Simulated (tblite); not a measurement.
Run report: C8H2, geometry relaxation

The run: geometry relaxation of C8H2 (1,3,5,7-octatetrayne), SMILES C#CC#CC#CC#C. Method and program: GFN2-xTB geometry optimisation, gas phase (tblite 0.8.0).

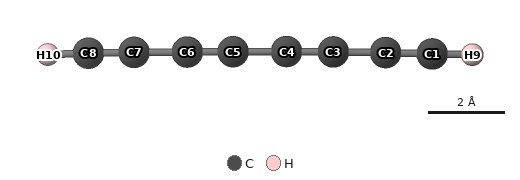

**Figure 1.** The structure as given in the input (ball-and-stick view, seen on its broad side; atoms are numbered from 1 in the order of the input). Bond lengths as drawn: C–C 1.21 to 1.42 Å and C–H 1.06 to 1.08 Å.

## Input
```
{"job": {"kind": "relax", "xc": "GFN2-xTB", "basis": "xTB"}, "charge": 0, "multiplicity": 1}
C      4.501900    -0.761300     0.187100
C      3.288700    -0.524500     0.203600
C      1.923100    -0.293200     0.251700
C      0.700400    -0.076200     0.250000
C     -0.700000     0.138100     0.295400
C     -1.898800     0.329100     0.298800
C     -3.293700     0.553800     0.301200
C     -4.489900     0.727700     0.307300
H      5.547200    -0.953700     0.177500
H     -5.561400     0.869600     0.311200
```

The first line tells a small driver script what to run in tblite; the rest is the geometry in Å.

Launch command:
```bash
OMP_NUM_THREADS=1 python <driver script> task.json out
```

## Output
```
step      E/eV     max force
  0    -486.16723    2.881
  1    -486.06301    5.003
  2    -486.28916    1.512
  3    -486.31293    2.724
  4    -486.40421    1.062
  5    -486.50605    1.029
  6    -486.50884    1.458
  7    -486.52970    0.268
  8    -486.52997    0.246
  9    -486.53026    0.137
 10    -486.53042    0.023
 11    -486.53045    0.023
 12    -486.53050    0.023
 13    -486.53055    0.025
 14    -486.53056    0.011
 15    -486.53057    0.006
```

## Trajectory as extended XYZ (Å, eV, eV/Å), 16 frames, from step=0 to step=15
```
10
Properties=species:S:1:pos:R:3:forces:R:3 step=0 energy=-486.16723
C     4.5019   -0.7613    0.1871   -2.4680   0.4930   0.0550
C     3.2887   -0.5245    0.2036    1.1830  -0.3010   0.0640
C     1.9231   -0.2932    0.2517   -0.8540   0.1800  -0.1180
C     0.7004   -0.0762    0.2500   -0.4080  -0.0350   0.1510
C    -0.7000    0.1381    0.2954    2.8480  -0.4090  -0.1380
C    -1.8988    0.3291    0.2988   -2.2270   0.3990  -0.0180
C    -3.2937    0.5538    0.3012    1.8180  -0.3500   0.0310
C    -4.4899    0.7277    0.3073   -0.4600   0.0270   0.0030
H     5.5472   -0.9537    0.1775   -0.5730   0.1150  -0.0200
H    -5.5614    0.8696    0.3112    1.1430  -0.1190  -0.0090
10
Properties=species:S:1:pos:R:3:forces:R:3 step=1 energy=-486.06301
C     4.4667   -0.7542    0.1879    3.6930  -0.6930  -0.0310
C     3.3056   -0.5288    0.2045   -4.9250   0.8670   0.1560
C     1.9110   -0.2907    0.2500    0.7700  -0.1060  -0.1270
C     0.6946   -0.0767    0.2521   -0.0890  -0.0580   0.0960
C    -0.6593    0.1323    0.2934   -3.5770   0.6030  -0.0640
C    -1.9306    0.3348    0.2985    4.5610  -0.6910  -0.0430
C    -3.2677    0.5488    0.3017   -2.1840   0.2630   0.0390
C    -4.4965    0.7281    0.3073    2.7300  -0.4230  -0.0100
H     5.5391   -0.9521    0.1773   -1.3880   0.2640  -0.0090
H    -5.5450    0.8679    0.3111    0.4080  -0.0270  -0.0060
10
Properties=species:S:1:pos:R:3:forces:R:3 step=2 energy=-486.28916
C     4.4821   -0.7571    0.1878   -1.2970   0.2620   0.0380
C     3.2801   -0.5245    0.2056    0.0520  -0.0740   0.0650
C     1.9134   -0.2908    0.2490   -0.2750   0.0680  -0.0950
C     0.6931   -0.0771    0.2530   -0.0660  -0.0610   0.0960
C    -0.6732    0.1348    0.2927   -1.0530   0.1990  -0.0790
C    -1.9096    0.3317    0.2982    1.4980  -0.2060  -0.0290
C    -3.2760    0.5495    0.3020    0.4260  -0.1250   0.0260
C    -4.4819    0.7257    0.3072    0.6330  -0.1230  -0.0010
H     5.5298   -0.9503    0.1772   -0.6440   0.1280  -0.0150
H    -5.5400    0.8674    0.3110    0.7260  -0.0700  -0.0060
10
Properties=species:S:1:pos:R:3:forces:R:3 step=3 energy=-486.31293
C     4.4618   -0.7529    0.1885    0.5870  -0.1000   0.0090
C     3.2766   -0.5251    0.2069   -1.4800   0.2280   0.0780
C     1.9084   -0.2896    0.2471   -0.3790   0.0780  -0.0740
C     0.6912   -0.0782    0.2549   -0.2640  -0.0180   0.0830
C    -0.6892    0.1380    0.2911    2.6920  -0.4030  -0.0940
C    -1.8841    0.3283    0.2977   -2.4320   0.4110  -0.0050
C    -3.2687    0.5472    0.3025    1.0930  -0.2170   0.0170
C    -4.4691    0.7233    0.3072    0.3780  -0.0840   0.0000
H     5.5166   -0.9477    0.1769   -0.8710   0.1690  -0.0090
H    -5.5258    0.8661    0.3109    0.6750  -0.0660  -0.0050
10
Properties=species:S:1:pos:R:3:forces:R:3 step=4 energy=-486.40421
C     4.4531   -0.7509    0.1891   -0.6970   0.1410   0.0260
C     3.2575   -0.5230    0.2089   -0.1650  -0.0090   0.0410
C     1.9013   -0.2878    0.2448   -0.2310   0.0440  -0.0490
C     0.6868   -0.0793    0.2574   -0.2960   0.0080   0.0530
C    -0.6769    0.1368    0.2889    1.0500  -0.1500  -0.0600
C    -1.8854    0.3293    0.2972   -0.7810   0.1400  -0.0100
C    -3.2539    0.5435    0.3031    0.7240  -0.1460   0.0100
C    -4.4544    0.7204    0.3072    0.3530  -0.0760   0.0000
H     5.4974   -0.9440    0.1766   -0.5210   0.1040  -0.0090
H    -5.5078    0.8643    0.3107    0.5650  -0.0550  -0.0030
10
Properties=species:S:1:pos:R:3:forces:R:3 step=5 energy=-486.50605
C     4.4103   -0.7417    0.1912   -1.0110   0.1900   0.0250
C     3.2129   -0.5191    0.2142    0.7240  -0.1440  -0.0120
C     1.8827   -0.2834    0.2382   -0.6090   0.0920   0.0170
C     0.6696   -0.0815    0.2643    0.5970  -0.0960  -0.0220
C    -0.6545    0.1354    0.2825   -0.9540   0.1520   0.0090
C    -1.8725    0.3294    0.2956    0.7980  -0.1320  -0.0100
C    -3.2134    0.5331    0.3048    0.6530  -0.1000  -0.0080
C    -4.4060    0.7110    0.3071   -0.5020   0.0620   0.0030
H     5.4414   -0.9329    0.1756   -0.0390   0.0130  -0.0030
H    -5.4529    0.8590    0.3103    0.3430  -0.0370   0.0020
10
Properties=species:S:1:pos:R:3:forces:R:3 step=6 energy=-486.50884
C     4.3870   -0.7368    0.1924   -1.1450   0.2110   0.0240
C     3.1907   -0.5172    0.2169    0.9140  -0.1670  -0.0300
C     1.8639   -0.2797    0.2351    1.2220  -0.2170  -0.0080
C     0.6719   -0.0843    0.2673   -1.3840   0.2450   0.0050
C    -0.6526    0.1362    0.2795   -0.0500   0.0010   0.0150
C    -1.8601    0.3284    0.2946    0.5680  -0.1010  -0.0010
C    -3.1840    0.5265    0.3055   -1.4400   0.2280  -0.0090
C    -4.3897    0.7074    0.3071    1.3250  -0.2030   0.0000
H     5.4118   -0.9270    0.1751    0.2150  -0.0350  -0.0020
H    -5.4211    0.8559    0.3101   -0.2260   0.0370   0.0050
10
Properties=species:S:1:pos:R:3:forces:R:3 step=7 energy=-486.52970
C     4.3805   -0.7356    0.1926    0.0870  -0.0160   0.0000
C     3.1935   -0.5178    0.2168   -0.0080   0.0020  -0.0100
C     1.8687   -0.2806    0.2350    0.0150  -0.0160   0.0220
C     0.6656   -0.0833    0.2674    0.0540   0.0080  -0.0270
C    -0.6516    0.1361    0.2795   -0.2650   0.0370   0.0160
C    -1.8580    0.3280    0.2946    0.1620  -0.0380   0.0030
C    -3.1896    0.5274    0.3054    0.1600  -0.0120  -0.0130
C    -4.3822    0.7061    0.3071   -0.2200   0.0280   0.0020
H     5.4110   -0.9268    0.1750   -0.0050   0.0060   0.0020
H    -5.4201    0.8559    0.3102    0.0180   0.0020   0.0040
10
Properties=species:S:1:pos:R:3:forces:R:3 step=8 energy=-486.52997
C     4.3848   -0.7365    0.1925   -0.0410   0.0080   0.0030
C     3.1967   -0.5180    0.2163    0.0780  -0.0150  -0.0090
C     1.8716   -0.2813    0.2358   -0.2430   0.0280   0.0240
C     0.6658   -0.0827    0.2666    0.2000  -0.0190  -0.0270
C    -0.6542    0.1362    0.2802    0.0380  -0.0110   0.0090
C    -1.8589    0.3278    0.2948   -0.0560  -0.0020   0.0040
C    -3.1915    0.5281    0.3051   -0.1520   0.0320  -0.0100
C    -4.3875    0.7070    0.3072    0.1940  -0.0340   0.0010
H     5.4152   -0.9276    0.1751    0.0000   0.0050   0.0010
H    -5.4244    0.8564    0.3103   -0.0200   0.0090   0.0040
10
Properties=species:S:1:pos:R:3:forces:R:3 step=9 energy=-486.53026
C     4.3855   -0.7367    0.1924   -0.0320   0.0060   0.0030
C     3.1978   -0.5182    0.2161   -0.0230   0.0030  -0.0070
C     1.8702   -0.2813    0.2362    0.1090  -0.0310   0.0150
C     0.6675   -0.0827    0.2661   -0.1320   0.0340  -0.0180
C    -0.6546    0.1362    0.2804    0.0610  -0.0140   0.0080
C    -1.8594    0.3277    0.2948   -0.0330  -0.0050   0.0030
C    -3.1928    0.5285    0.3050    0.0560  -0.0010  -0.0100
C    -4.3871    0.7069    0.3072   -0.0390   0.0000   0.0020
H     5.4159   -0.9277    0.1752    0.0010   0.0050   0.0000
H    -5.4252    0.8565    0.3103    0.0300   0.0020   0.0040
10
Properties=species:S:1:pos:R:3:forces:R:3 step=10 energy=-486.53042
C     4.3835   -0.7363    0.1926    0.0130  -0.0020   0.0020
C     3.1960   -0.5180    0.2162   -0.0090   0.0010  -0.0070
C     1.8698   -0.2813    0.2361    0.0040  -0.0130   0.0170
C     0.6664   -0.0826    0.2662    0.0000   0.0120  -0.0200
C    -0.6537    0.1361    0.2802   -0.0210  -0.0010   0.0090
C    -1.8587    0.3276    0.2948    0.0100  -0.0110   0.0020
C    -3.1911    0.5282    0.3049    0.0080   0.0070  -0.0090
C    -4.3855    0.7065    0.3072   -0.0120  -0.0030   0.0020
H     5.4139   -0.9272    0.1751    0.0020   0.0050   0.0010
H    -5.4229    0.8563    0.3103    0.0040   0.0050   0.0040
10
Properties=species:S:1:pos:R:3:forces:R:3 step=11 energy=-486.53045
C     4.3839   -0.7363    0.1926    0.0010   0.0000   0.0020
C     3.1963   -0.5181    0.2161   -0.0010  -0.0010  -0.0060
C     1.8700   -0.2815    0.2364   -0.0100  -0.0100   0.0160
C     0.6665   -0.0824    0.2658    0.0070   0.0100  -0.0190
C    -0.6539    0.1361    0.2804   -0.0010  -0.0030   0.0080
C    -1.8589    0.3275    0.2949   -0.0020  -0.0080   0.0020
C    -3.1913    0.5284    0.3048   -0.0020   0.0070  -0.0080
C    -4.3859    0.7065    0.3072    0.0050  -0.0050   0.0020
H     5.4143   -0.9272    0.1752    0.0010   0.0050   0.0000
H    -5.4232    0.8564    0.3104    0.0030   0.0050   0.0040
10
Properties=species:S:1:pos:R:3:forces:R:3 step=12 energy=-486.53050
C     4.3843   -0.7364    0.1927   -0.0120   0.0030   0.0020
C     3.1966   -0.5181    0.2156    0.0060  -0.0030  -0.0030
C     1.8700   -0.2822    0.2374   -0.0170  -0.0060   0.0110
C     0.6666   -0.0817    0.2647    0.0090   0.0050  -0.0120
C    -0.6543    0.1359    0.2809    0.0220  -0.0050   0.0040
C    -1.8592    0.3270    0.2950   -0.0140  -0.0030   0.0000
C    -3.1915    0.5288    0.3042   -0.0110   0.0040  -0.0040
C    -4.3863    0.7063    0.3073    0.0200  -0.0060   0.0010
H     5.4149   -0.9270    0.1752   -0.0020   0.0060   0.0000
H    -5.4235    0.8568    0.3106    0.0000   0.0060   0.0030
10
Properties=species:S:1:pos:R:3:forces:R:3 step=13 energy=-486.53055
C     4.3843   -0.7364    0.1929   -0.0140   0.0030   0.0020
C     3.1966   -0.5182    0.2151    0.0070  -0.0040   0.0010
C     1.8698   -0.2832    0.2388   -0.0130  -0.0030   0.0040
C     0.6666   -0.0808    0.2631    0.0080   0.0000  -0.0040
C    -0.6544    0.1356    0.2816    0.0250  -0.0030  -0.0010
C    -1.8593    0.3263    0.2951   -0.0120   0.0000  -0.0030
C    -3.1914    0.5294    0.3036   -0.0100  -0.0010   0.0000
C    -4.3862    0.7059    0.3075    0.0170  -0.0040   0.0010
H     5.4150   -0.9266    0.1752   -0.0030   0.0060  -0.0010
H    -5.4233    0.8572    0.3109   -0.0040   0.0060   0.0020
10
Properties=species:S:1:pos:R:3:forces:R:3 step=14 energy=-486.53056
C     4.3840   -0.7363    0.1930   -0.0060   0.0020   0.0020
C     3.1963   -0.5183    0.2149    0.0020  -0.0040   0.0030
C     1.8696   -0.2837    0.2394   -0.0030  -0.0030   0.0010
C     0.6666   -0.0803    0.2623    0.0040  -0.0020   0.0000
C    -0.6542    0.1355    0.2818    0.0110   0.0000  -0.0030
C    -1.8593    0.3259    0.2951   -0.0030   0.0000  -0.0050
C    -3.1912    0.5295    0.3033   -0.0040  -0.0030   0.0020
C    -4.3859    0.7057    0.3075    0.0050  -0.0010   0.0010
H     5.4148   -0.9262    0.1752   -0.0020   0.0060  -0.0020
H    -5.4229    0.8575    0.3111   -0.0030   0.0060   0.0020
10
Properties=species:S:1:pos:R:3:forces:R:3 step=15 energy=-486.53057
C     4.3838   -0.7363    0.1931    0.0000   0.0000   0.0020
C     3.1961   -0.5184    0.2149   -0.0010  -0.0030   0.0030
C     1.8695   -0.2839    0.2396    0.0020  -0.0040   0.0000
C     0.6666   -0.0803    0.2621    0.0010  -0.0020   0.0010
C    -0.6541    0.1355    0.2818    0.0000   0.0020  -0.0040
C    -1.8592    0.3258    0.2950    0.0020   0.0000  -0.0050
C    -3.1910    0.5295    0.3032    0.0000  -0.0040   0.0020
C    -4.3858    0.7056    0.3076   -0.0030   0.0000   0.0010
H     5.4145   -0.9259    0.1752   -0.0010   0.0060  -0.0020
H    -5.4227    0.8577    0.3112   -0.0020   0.0050   0.0020
```

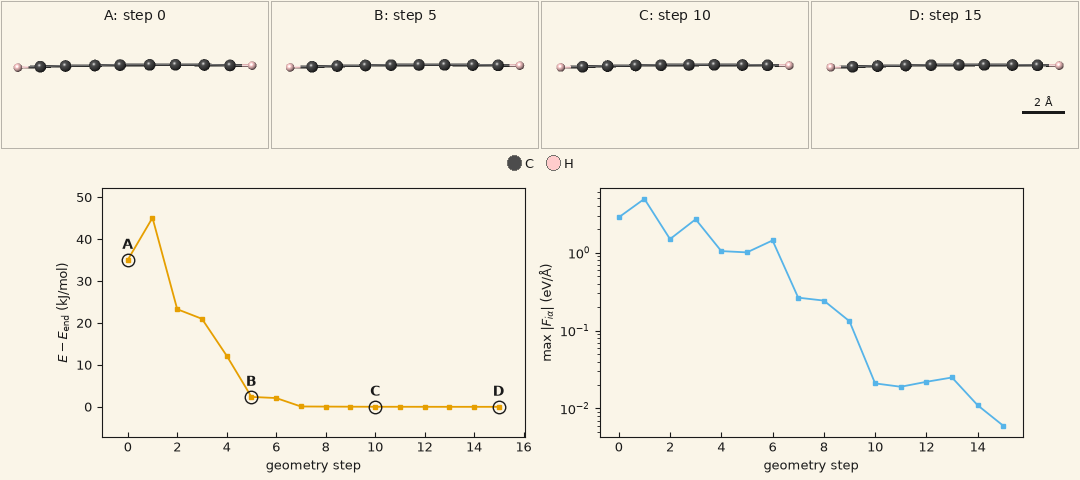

**Figure 2.** Frames of the relaxation (ball-and-stick view, seen at a tilt) above the curves, on which the letters mark them (steps are counted from 0).

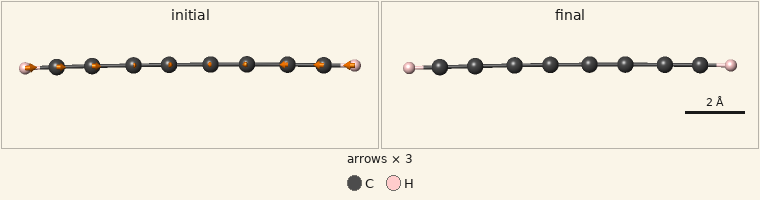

**Figure 3.** Before (left) and after (right) the relaxation, at one scale (ball-and-stick view, seen at a tilt). The orange arrows give the displacements, magnified 3 times. After 15 geometry steps the energy has fallen by 35.1 kJ/mol. Largest force component: 2.8 eV/Å at the start, 0.006 eV/Å at the end. The largest moves after the best rigid fit, 0.14 Å, are those of H9 and H10. By element the largest moves are H 0.14 Å, C 0.12 Å. Among the contacts that change: C4–C5 1.417 → 1.338 Å, C6–C7 1.413 → 1.347 Å, C2–C3 1.386 → 1.347 Å, C8–H10 1.081 → 1.048 Å. (Atoms are counted from 1 in the order of the input.)

## Summary

| quantity | value |
| --- | --- |
| outcome | converged |
| total energy | −486.5306 eV |
| hardware | 1 CPU thread, shared host |
| peak memory | 0.19 GiB |

The GFN2-xTB geometry optimisation behind this (10 atoms in its input) took 0.07 s (wall time) on one thread of Arm Neoverse V1. The machine was shared with other jobs.
